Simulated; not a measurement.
# KLiF2 (invented, alpha-NaFeO2 type): band edges against volume, part 2 of 4

How does the volume move the gap of KLiF2 (invented, alpha-NaFeO2 type)? The cell was relaxed beforehand at this level; its volume lies 13.8 % under that of the starting entry.

DFT LDA, scalar-relativistic, plane waves, PAW.

So far, gap on the ground-state mesh (eV): step 2 (tighter thresholds) 6.79; step 3 (effective masses) 6.79.

### Step 4. Another volume, V/V0 1.06

The geometry is relaxed under the constraints or the target pressure that the input names.

The next volume of the series.

The cell differs from the one that the last finished run ended in (a 5.792 → 5.906 Å, b 5.792 → 5.906 Å, c 5.792 → 5.906 Å).

Contents of input.yaml:

```yaml
crystal:
  lattice:
    - [1.6133581595, 0.9314727677, 5.6041084094]
    - [-1.6133581595, 0.9314727677, 5.6041084094]
    - [0.0, -1.8629455354, 5.6041084094]
  atoms:
    - { symbol: Li, position: [1.0, 0.0, 0.0] }
    - { symbol: K, position: [0.5, 0.5, 0.5] }
    - { symbol: F, position: [0.2693214086, 0.2693214086, 0.2693214086] }
    - { symbol: F, position: [0.7306785914, 0.7306785914, 0.7306785914] }
kpoints:
  mp_grid: { grid: [9, 9, 9] }
hamiltonian:
  xc: lda
scf:
  occupations: { method: gaussian, width: 0.02 }
output:
  forces: true
  stress: true
  eigenvalues: true
  write_density: true
  write_potential: true
  elf: true
  volumetric_format: npy
relax:
  adjacent_minimum: "off"
  f_tol: 0.001
  max_steps: 60
  cell: { stress_tol: 0.02, fix: [volume] }
```

On the command line:

```
dft run input.yaml --threads 4 --pin off --max-ram 8192MiB --backend cpu --events-out ev --progress --plain --runs-dir out
```

Numbers of over 12 decimals in the logs are rounded to 6 here.

Output:

```text
[...]
Crystal: 4 atoms, lattice volume = 50.531 Å³
Basis set: ecut = 420 eV, 1015 PW (Γ), FFT grids on a1−a2, a2, −a2+a3
Bands: 17, of which v1, the nominal top of the filled ones, is band 13 counted from 1 (12 counted from 0)
Symmetry: 12 space group operations
[...]
k-points: 85 of 729
[...]
SCF iter   1: F=—  HF=-3290.912924 eV  |F-HF|=—  |Δ(HF+E_count)|=         —  Δρ=1.82e-2  dr2=1.22e-1  ethr=1.77e-3  ⟨swp⟩=6.6  Hψ=8038  notcnv=0
[...]
SCF iter   6: F=-3290.872690 eV  HF=-3290.872690 eV  |F-HF|=2.78e-9  |Δ(HF+E_count)|=   1.90e-7  Δρ=7.27e-6  dr2=1.25e-8  ethr=3.85e-10  ⟨swp⟩=8.0  Hψ=9277  notcnv=0
SCF 1 converged in 6 iterations: F = -3290.872690 eV  dr2 = 1.25e-8
[...]
relax step   1: F+E_penalty+E_count = -3290.87269046 eV  Δ(F+E_penalty+E_count) = +0.000e0 eV  max|allowed force component| = 1.278e-1 eV/Å  Δτ_max = 0.0000 Å  P = -3.069 GPa  Ω = 50.531 Å³  fix = [volume]  reactions: volume -3.069 GPa  (6 SCF iters, dr2 threshold 1.00e-7 eV, accepted)
[...]
SCF iter   4: F=-3290.875888 eV  HF=-3290.875888 eV  |F-HF|=3.08e-7  |Δ(HF+E_count)|=   2.33e-7  Δρ=3.96e-5  dr2=3.67e-7  ethr=1.54e-9  ⟨swp⟩=9.0  Hψ=9714  notcnv=0
SCF 2 converged in 4 iterations: F = -3290.875888 eV  dr2 = 3.67e-7
relax step   2: F+E_penalty+E_count = -3290.87588790 eV  Δ(F+E_penalty+E_count) = -3.197e-3 eV  max|allowed force component| = 1.062e-2 eV/Å  Δτ_max = 0.0150 Å  P = -2.762 GPa  Ω = 50.531 Å³  energy of the carried Pulay correction = -3.500e-17 eV  fix = [volume]  reactions: volume -2.762 GPa  (4 SCF iters, dr2 threshold 4.00e-7 eV, accepted)
[...]
SCF iter   5: F=-3290.875907 eV  HF=-3290.875907 eV  |F-HF|=1.73e-10  |Δ(HF+E_count)|=   3.55e-9  Δρ=3.31e-6  dr2=7.36e-10  ethr=2.71e-11  ⟨swp⟩=6.7  Hψ=6796  notcnv=0
SCF 3 converged in 5 iterations: F = -3290.875907 eV  dr2 = 7.36e-10
relax step   3: F+E_penalty+E_count = -3290.87590750 eV  Δ(F+E_penalty+E_count) = -1.960e-5 eV  max|allowed force component| = 2.683e-4 eV/Å  Δτ_max = 0.0014 Å  P = -2.739 GPa  Ω = 50.531 Å³  fix = [volume]  reactions: volume -2.739 GPa  (5 SCF iters, dr2 threshold 7.05e-9 eV, accepted)
[...]
relax step   4: F+E_penalty+E_count = -3290.87600069 eV  Δ(F+E_penalty+E_count) = -9.319e-5 eV  max|allowed force component| = 2.671e-4 eV/Å  Δτ_max = 0.0000 Å  P = -2.736 GPa  Ω = 50.531 Å³  fix = [volume]  reactions: volume -2.736 GPa  stress off target by 6.84e-2 GPa on what of the cell is left free  SCF on the basis re-selected at this cell (its energy is not comparable with the rows above)  (6 SCF iters)
[...]
relax step   5: F+E_penalty+E_count = -3290.87601605 eV  Δ(F+E_penalty+E_count) = -1.536e-5 eV  max|allowed force component| = 2.507e-4 eV/Å  Δτ_max = 0.0002 Å  P = -2.723 GPa  Ω = 50.531 Å³  energy of the carried Pulay correction = +1.886e-7 eV  fix = [volume]  reactions: volume -2.723 GPa  (4 SCF iters, dr2 threshold 1.17e-8 eV, accepted)
[...]
SCF iter   5: F=-3290.876025 eV  HF=-3290.876025 eV  |F-HF|=0.00e0  |Δ(HF+E_count)|=  7.73e-12  Δρ=1.09e-7  dr2=2.04e-12  ethr=1.00e-12  ⟨swp⟩=5.0  Hψ=5470  notcnv=0
SCF 6 converged in 5 iterations: F = -3290.876025 eV  dr2 = 2.04e-12
relax step   6: F+E_penalty+E_count = -3290.87602453 eV  Δ(F+E_penalty+E_count) = -8.484e-6 eV  max|allowed force component| = 2.485e-4 eV/Å  Δτ_max = 0.0000 Å  P = -2.723 GPa  Ω = 50.531 Å³  fix = [volume]  reactions: volume -2.723 GPa  stress off target by 4.59e-3 GPa on what of the cell is left free  SCF on the basis re-selected at this cell (its energy is not comparable with the rows above)  (5 SCF iters)
[...]
SCF converged after 5 iterations
Free energy (F): -3290.876025 eV
[...]
Internal energy: -3290.876025 eV  (E = F + TS)
E sigma→0 (E₀):  -3290.876025 eV
Fermi energy:    5.009232 eV
[...]
--- Forces (eV/Å), atoms counted from 1 ---
  atom   1  Li     0.00000000     0.00000000     0.00000000
  atom   2  K      0.00000000     0.00000000     0.00000000
  atom   3  F      0.00000000     0.00000000    -0.00024847
  atom   4  F      0.00000000    -0.00000000     0.00024847
  max |Σ_I F_I| component: 5.42e-20 eV/Å
--- Stress (GPa, compression-positive) ---
       -2.720914       0.000000      -0.000000
        0.000000      -2.720914      -0.000000
       -0.000000      -0.000000      -2.727793
  P = ⅓ Tr σ = -2.7232 GPa (-27.232 kbar)
--- Band table (eV; the first three rows and the last of 85) ---
  k-point 0: bands = [... 9 lower, 1.2411, 1.5646, 1.5646, 1.7407, 8.2777, 10.8208, 11.6516, 12.9675]
  k-point 1: bands = [... 9 lower, 1.1851, 1.4034, 1.5646, 1.6752, 8.6871, 11.0269, 11.4966, 12.9924]
  k-point 2: bands = [... 9 lower, 1.0467, 1.0507, 1.5477, 1.5602, 9.6617, 10.8115, 11.8839, 13.1875]
  k-point 84: bands = [... 9 lower, 1.3179, 1.4055, 1.4305, 1.4641, 9.3283, 10.9350, 11.1673, 12.5784]
--- Relaxed structure (4 steps of the walk, 4 accepted, 2 SCFs on fresh bases) ---
[...]
cell:  # Å, volume = 50.5311 Å³
    - [1.620052, 0.935337, 5.557893]
    - [-1.620052, 0.935337, 5.557893]
    - [0, -1.870675, 5.557893]
  atoms:
    - { symbol: Li, position: [1.000000, 0.0, 0.0] }
    - { symbol: K, position: [0.500000, 0.500000, 0.500000] }
    - { symbol: F, position: [0.268356, 0.268356, 0.268356] }
    - { symbol: F, position: [0.731644, 0.731644, 0.731644] }
```

Elapsed: 4.7 s, on 4 threads of Intel Xeon Platinum 8488C (Sapphire Rapids), shared host; peak memory 0.46 GiB.

Relaxation path:

```csv
step,energy less that of the first step (eV),largest force component (eV/Å),pressure (GPa),volume (Å³)
1,0.0000,0.1278,-3.07,50.53
2,-0.0032,0.0106,-2.76,50.53
3,-0.0032,0.0003,-2.74,50.53
4*,-0.0033,0.0003,-2.74,50.53
5,-0.0033,0.0003,-2.72,50.53
6*,-0.0033,0.0002,-2.72,50.53
```

Relaxation steps marked * repeat the geometry before them on a plane-wave basis chosen anew for their cell, so energy and pressure can jump there.

The run keeps the 12 symmetry operations that it works with, so distortions that break them were not tested.

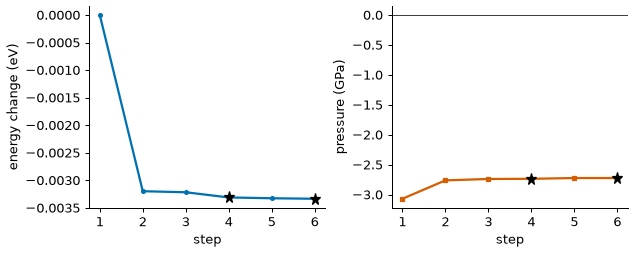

Energy and pressure along the relaxation. Stars mark steps on a basis chosen anew.

```csv
"conventional cell, symmetrised",before,after,change
a (Å),3.227,3.240,+0.4 %
b (Å),3.227,3.240,+0.4 %
c (Å),16.812,16.674,-0.8 %
volume (Å³/atom),12.63,12.63,-0.0 %
```

The atoms that moved most (Å, as changes of fractional coordinates times the final cell):

```csv
atom,dx,dy,dz,length
F3,0.000,0.000,-0.016,0.016
F4,0.000,0.000,0.016,0.016
```

Final coordinates:

```cif
data_structure
_symmetry_space_group_name_H-M 'P 1'
_symmetry_Int_Tables_number 1
_cell_length_a 5.8643
_cell_length_b 5.8643
_cell_length_c 5.8643
_cell_angle_alpha 32.074
_cell_angle_beta 32.074
_cell_angle_gamma 32.074
_cell_volume 50.53
loop_
_atom_site_label
_atom_site_type_symbol
_atom_site_fract_x
_atom_site_fract_y
_atom_site_fract_z
_atom_site_occupancy
Li1 Li 0.00000 0.00000 0.00000 1
K2 K 0.50000 0.50000 0.50000 1
F3 F 0.26836 0.26836 0.26836 1
F4 F 0.73164 0.73164 0.73164 1
```

This step gave:

| Item | Value |
| --- | --- |
| free energy | -3290.8760 eV |
| pressure | -2.723 GPa |
| energy per atom | -822.7190 eV |
| volume per atom | 12.63 Å³/atom |
| gap on the ground-state mesh | 6.537 eV |
| direct gap on the ground-state mesh | 6.537 eV |

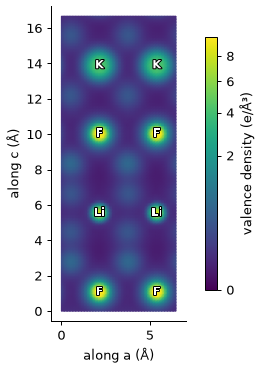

Valence density in the ac plane of the conventional cell at fractional y = 0.333, with atoms of Li and K and F within 0.2 Å of it. It is the smooth field of the valence electrons, not physical close to the nuclei. The colour scale is stretched toward low values.

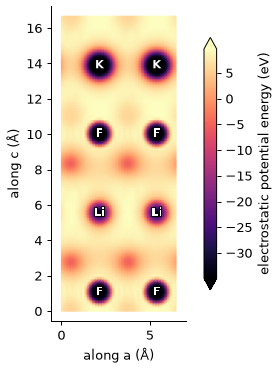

Electrostatic potential energy in the ac plane of the conventional cell at fractional y = 0.333, with atoms of Li and K and F within 0.2 Å of it. With pseudopotentials it is smooth inside the atoms' cores, unlike the true potential.

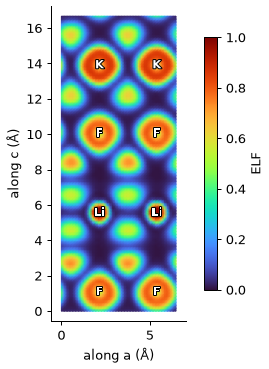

ELF in the ac plane of the conventional cell at fractional y = 0.333, with atoms of Li and K and F within 0.2 Å of it. It is the smooth field of the valence electrons, not physical close to the nuclei.

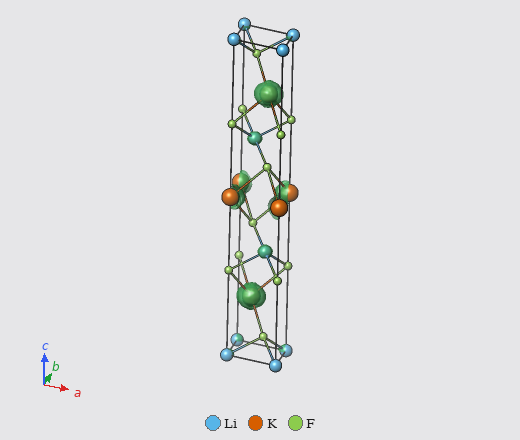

Surface of ELF = 0.85. Bonds to atoms that aren't drawn are left out.

The relaxation ends with a largest force component of 2.5e-4 eV/Å.

### Step 5. Band mesh and path, V/V0 1.06

Transport needs the bands over the whole zone. They are solved at fixed density on 18×18×18 points, with empty bands.

Contents of input.yaml:

```yaml
crystal:
  lattice:
    - [1.6200520458, 0.9353374847, 5.5578929016]
    - [-1.6200520458, 0.9353374847, 5.5578929016]
    - [0.0, -1.8706749695, 5.5578929016]
  atoms:
    - { symbol: Li, position: [1.0, 0.0, 0.0] }
    - { symbol: K, position: [0.5, 0.5, 0.5] }
    - { symbol: F, position: [0.2683561589, 0.2683561589, 0.2683561589] }
    - { symbol: F, position: [0.7316438411, 0.7316438411, 0.7316438411] }
kpoints:
  mp_grid: { grid: [9, 9, 9] }
  band_path:
    path:
      - [[0.0, 0.0, 0.0], [0.5, 0.5, 0.5], [0.81445233, 0.18554767, 0.5]]
      - [[0.5, -0.18554767, 0.18554767], [0.5, 0.0, 0.0], [0.0, 0.0, 0.0], [0.34277384, -0.34277384, 0.0]]
      - [[0.65722616, 0.0, 0.34277384], [0.5, 0.0, 0.5], [0.0, 0.0, 0.0]]
    npoints: 8
hamiltonian:
  xc: lda
scf:
  occupations: { method: gaussian, width: 0.01 }
  n_extra_bands: 10
output:
  eigenvalues: true
  boltztrap: { nscf_kmesh: [18, 18, 18] }
checkpoint:
  read: start.run
  write: ck
  compress: false
  write_wavefunctions: false
  write_every: 100000
```

Output:

```text
Warning: checkpoint.read: basis.fft_grid_basis: the saved state records [[1, -1, 0], [0, 1, 0], [0, -1, 1]]; without it this run's FFT boxes would lie on [[1, 0, -1], [0, 1, -1], [0, 0, 1]]; this run lays them on the saved basis, on which the saved density and orbitals are stored
[...]
Crystal: 4 atoms, lattice volume = 50.531 Å³
Basis set: ecut = 420 eV, 1015 PW (Γ), FFT grids on a1−a2, a2, −a2+a3
Bands: 23, of which v1, the nominal top of the filled ones, is band 13 counted from 1 (12 counted from 0)
Symmetry: 12 space group operations
[...]
k-points: 85 of 729
[...]
SCF iter   3: F=-3290.876025 eV  HF=-3290.876025 eV  |F-HF|=1.23e-11  |Δ(HF+E_count)|=  3.68e-11  Δρ=2.82e-7  dr2=1.45e-11  ethr=1.00e-12  ⟨swp⟩=1.0  Hψ=4250  notcnv=0
SCF 1 converged in 3 iterations: F = -3290.876025 eV  dr2 = 1.45e-11
[...]
SCF converged after 3 iterations
Free energy (F): -3290.876025 eV
[...]
Internal energy: -3290.876025 eV  (E = F + TS)
E sigma→0 (E₀):  -3290.876025 eV
Fermi energy:    5.009230 eV
[...]
--- Band table (eV; the first three rows and the last of 85) ---
  k-point 0: bands = [... 9 lower, 1.2410, 1.5646, 1.5646, 1.7407, 8.2777, 10.8208, 11.6516, 12.9675, ... 6 higher]
  k-point 1: bands = [... 9 lower, 1.1851, 1.4034, 1.5646, 1.6752, 8.6871, 11.0269, 11.4966, 12.9924, ... 6 higher]
  k-point 2: bands = [... 9 lower, 1.0467, 1.0507, 1.5477, 1.5602, 9.6617, 10.8115, 11.8839, 13.1875, ... 6 higher]
  k-point 84: bands = [... 9 lower, 1.3179, 1.4055, 1.4305, 1.4641, 9.3283, 10.9350, 11.1673, 12.5784, ... 6 higher]
```

Run time: 3.9 s. Hardware: 4 threads; peak memory 0.59 GiB; 14 s of CPU time.

The electronic bands at the labelled points (eV, zero at the Fermi level of the run; v1 is the highest filled band, c1 the lowest empty one):

```csv
point,v4,v3,v2,v1,c1,c2,c3,c4
Γ,-3.77,-3.44,-3.44,-3.27,3.27,5.81,6.64,7.96
T,-3.63,-3.63,-3.59,-3.59,4.00,5.84,5.85,8.00
H2,-4.53,-4.26,-3.55,-3.49,6.31,6.58,8.41,8.42
jump to H0,-4.53,-4.26,-3.55,-3.49,6.31,6.58,8.41,8.42
L,-4.21,-4.12,-3.47,-3.40,4.53,6.78,8.56,8.59
Γ,-3.77,-3.44,-3.44,-3.27,3.27,5.81,6.64,7.96
S0,-4.58,-4.22,-3.62,-3.47,6.40,6.52,8.28,8.66
jump to S2,-4.58,-4.22,-3.62,-3.47,6.40,6.52,8.28,8.66
F,-4.00,-3.87,-3.69,-3.67,4.53,7.47,7.95,8.97
Γ,-3.77,-3.44,-3.44,-3.27,3.27,5.81,6.64,7.96
```

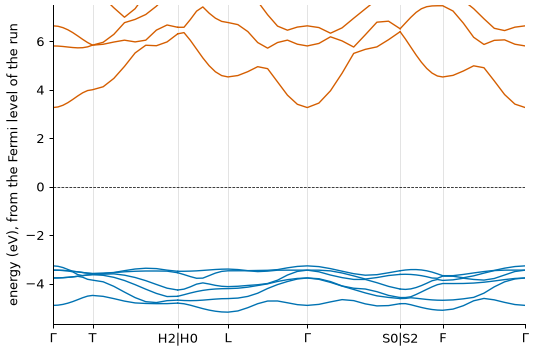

Electronic bands along the path; lines of filled and empty bands in two colours.

On this path the gap is direct, 6.54 eV, with the valence top at Γ and the conduction bottom at Γ.

### Step 6. Effective masses, V/V0 1.06

input.yaml, the sections that differ from step 5:

```yaml
kpoints:
  mp_grid: { grid: [9, 9, 9] }
output:
  eigenvalues: true
  eigenstates:
    kpoints:
      - [0.0, 0.0, 0.0]
      - [0.002062714, -0.002062714, 0.0]
      - [0.001190909, 0.001190909, -0.002381817]
      - [0.007076529, 0.007076529, 0.007076529]
      - [0.002300659, -0.00061646, -0.001684199]
      - [0.00061646, -0.002300659, 0.001684199]
      - [0.006462421, 0.003545302, 0.005003862]
      - [-0.003545302, -0.006462421, -0.005003862]
      [... 151 more points cut here ...]
# crystal, hamiltonian, scf, checkpoint: as in step 5
```

Output:

```text
[...]
Crystal: 4 atoms, lattice volume = 50.531 Å³
Basis set: ecut = 420 eV, 1015 PW (Γ), FFT grids on a1−a2, a2, −a2+a3
Bands: 23, of which v1, the nominal top of the filled ones, is band 13 counted from 1 (12 counted from 0)
Symmetry: 12 space group operations
[...]
k-points: 85 of 729
[...]
--- Band table (eV; the first three rows and the last of 85) ---
  k-point 0: bands = [... 9 lower, 1.2410, 1.5646, 1.5646, 1.7407, 8.2777, 10.8208, 11.6516, 12.9675, ... 6 higher]
  k-point 1: bands = [... 9 lower, 1.1851, 1.4034, 1.5646, 1.6752, 8.6871, 11.0269, 11.4966, 12.9924, ... 6 higher]
  k-point 2: bands = [... 9 lower, 1.0467, 1.0507, 1.5477, 1.5602, 9.6617, 10.8115, 11.8839, 13.1875, ... 6 higher]
  k-point 84: bands = [... 9 lower, 1.3179, 1.4055, 1.4305, 1.4641, 9.3283, 10.9350, 11.1673, 12.5784, ... 6 higher]
[key lines of the parts left out:]
SCF converged after 3 iterations
Free energy (F): -3290.876025 eV
Fermi energy:    5.009230 eV
```

The job ended after 1.7 s (4 threads; peak memory 0.43 GiB; 6.1 s of CPU time).

Principal masses from central differences at 0.008 and 0.03 1/Å; none where several bands meet, where no mass tensor could be fitted or where the gap at the point is too small for a parabola. Band extrema:

```csv
band,point,k1,k2,k3,valleys in the zone,degeneracy,E - E_VBM (eV),direct gap there (eV),m1 (m_e),m2 (m_e),m3 (m_e),DOS mass of one valley (m_e),conductivity mass (m_e),non-parabolicity (1/eV)
conduction,Γ,0,0,0,1,1,6.537,6.537,0.548,0.55,0.786,0.619,0.61,-
valence,Γ,0,0,0,1,1,0,6.537,1.1,3.58,3.61,2.42,2.05,-
valence,"(0.24,0.38,0.64)",0.2422,0.382,-0.3589,12,1,-0.093,8.724,1.41,4.57,12.4,4.31,2.98,-
```

At V/V0 = 1.06 the gap is 6.54 eV, from Γ to Γ, against 6.79 eV (Γ to Γ) at 1.

### Step 7. Another volume, V/V0 1.03

The next volume of the series.

The cell differs from the one that the last finished run ended in (a 5.864 → 5.849 Å, b 5.864 → 5.849 Å, c 5.864 → 5.849 Å, α 32.1 → 31.7°, β 32.1 → 31.7°, γ 32.1 → 31.7°).

Contents of input.yaml:

```yaml
crystal:
  lattice:
    - [1.59799191, 0.9226010594, 5.5507327052]
    - [-1.59799191, 0.9226010594, 5.5507327052]
    - [0.0, -1.8452021188, 5.5507327052]
  atoms:
    - { symbol: Li, position: [1.0, 0.0, 0.0] }
    - { symbol: K, position: [0.5, 0.5, 0.5] }
    - { symbol: F, position: [0.2693214086, 0.2693214086, 0.2693214086] }
    - { symbol: F, position: [0.7306785914, 0.7306785914, 0.7306785914] }
kpoints:
  mp_grid: { grid: [9, 9, 9] }
hamiltonian:
  xc: lda
scf:
  occupations: { method: gaussian, width: 0.02 }
output:
  forces: true
  stress: true
  eigenvalues: true
  write_density: true
  write_potential: true
  elf: true
  volumetric_format: npy
relax:
  adjacent_minimum: "off"
  f_tol: 0.001
  max_steps: 60
  cell: { stress_tol: 0.02, fix: [volume] }
```

Output:

```text
[...]
Crystal: 4 atoms, lattice volume = 49.101 Å³
Basis set: ecut = 420 eV, 985 PW (Γ), FFT grids on a1−a2, a2, −a2+a3
Bands: 17, of which v1, the nominal top of the filled ones, is band 13 counted from 1 (12 counted from 0)
Symmetry: 12 space group operations
[...]
k-points: 85 of 729
[...]
cell:  # Å, volume = 49.1010 Å³
    - [1.601474, 0.924611, 5.526622]
    - [-1.601474, 0.924611, 5.526622]
    - [0, -1.849223, 5.526622]
  atoms:
    - { symbol: Li, position: [1.0, 5.551115123125783e-17, -5.551115123125783e-17] }
    - { symbol: K, position: [0.5, 0.5, 0.500000] }
    - { symbol: F, position: [0.268844, 0.268844, 0.268844] }
    - { symbol: F, position: [0.731156, 0.731156, 0.731156] }
[key lines of the parts left out:]
SCF converged after 6 iterations
Free energy (F): -3290.894771 eV
Fermi energy:    5.339733 eV
P = ⅓ Tr σ = -1.4746 GPa (-14.746 kbar)
```

It took 4.8 s on 4 threads; peak memory 0.45 GiB.

The steps of the relaxation:

```csv
step,energy less that of the first step (eV),largest force component (eV/Å),pressure (GPa),volume (Å³)
1,0.0000,0.0683,-1.67,49.10
2,-0.0009,0.0075,-1.50,49.10
3,-0.0009,0.0001,-1.48,49.10
4*,-0.0009,0.0001,-1.48,49.10
5,-0.0009,0.0001,-1.47,49.10
6*,-0.0009,0.0001,-1.47,49.10
```

Relaxation steps marked * repeat the geometry before them on a plane-wave basis chosen anew for their cell, so energy and pressure can jump there.

Forces are held to the 12 operations that the run works with; a distortion that breaks them can't arise in this run.

```csv
"conventional cell, symmetrised",before,after,change
a (Å),3.196,3.203,+0.2 %
b (Å),3.196,3.203,+0.2 %
c (Å),16.652,16.580,-0.4 %
volume (Å³/atom),12.28,12.28,-0.0 %
```

The relaxation ends with a largest force component of 1.4e-4 eV/Å.

(Continued in part 3 of 4.)

[Launcher and loader lines and one remark on files are left out of these logs.]

[Logs are printed without paths, hosts, clocks, repeated set-up lines and the standing remarks that a program may print on its own settings, such as how far it seeks lower states.]

[Hosts, paths, dates, database ids (printed as entryN), source tags and the programs' standing remarks are cut or masked in the printed files.]
